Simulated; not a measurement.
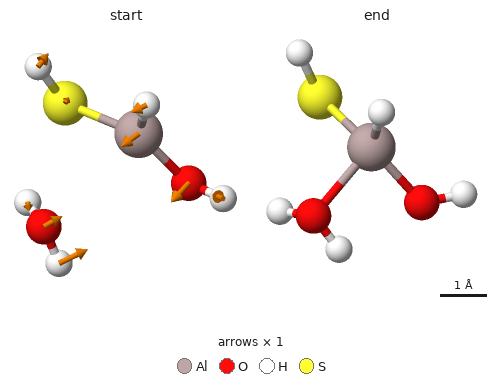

The structure of AlH₅SO₂ before (left) and after (right) a relaxation, at one scale. The orange arrows give the displacements, at their true length.

Style: ball-and-stick. Shown face on.

The run was meant to prepare an end point of a later path (reaction) calculation, from a guessed geometry; whether the relaxed structure still is that end point isn't judged here.

Computed with RKS B3LYP/6-31G*. Settings: no spin polarisation; force threshold 0.03 eV/Å; at most 50 steps.

### What changed between the two?

The atom that moves furthest after the best rigid fit is an H atom (0.71 Å). By element the largest moves are H 0.71 Å, O 0.66 Å, Al 0.52 Å, S 0.16 Å. Some distances before and after: Al–O 2.966 → 2.004 Å, Al–O 1.713 → 1.744 Å, H–O 0.990 → 0.976 Å, H–O 0.972 → 0.980 Å. New bonds form, among them: Al–O (2.97 → 2.00 Å). Among the angles between lasting bonds that change: H–Al–S 122.0° → 116.9°, H–O–H 103.6° → 107.3°, H–Al–O 124.9° → 121.9°. Among other motions, groups turn about Al–O by about 80°. After 14 accepted moves (15 points after the start) the energy has fallen by 15.6 kcal/mol. Largest force component: 0.7 eV/Å at the start, 0.016 eV/Å at the end. The line search rejected the trial step at point 13 of the run, counted from 0. The run took 50 s on 1 thread of AMD EPYC 7R43 64-Core Processor (Zen 3), on a shared host, peak memory 0.17 GiB.

Limits of the set-up: the start holds two separate molecules, 2.6 Å apart at their closest, whose relative position is a soft coordinate and is computed without a dispersion correction.
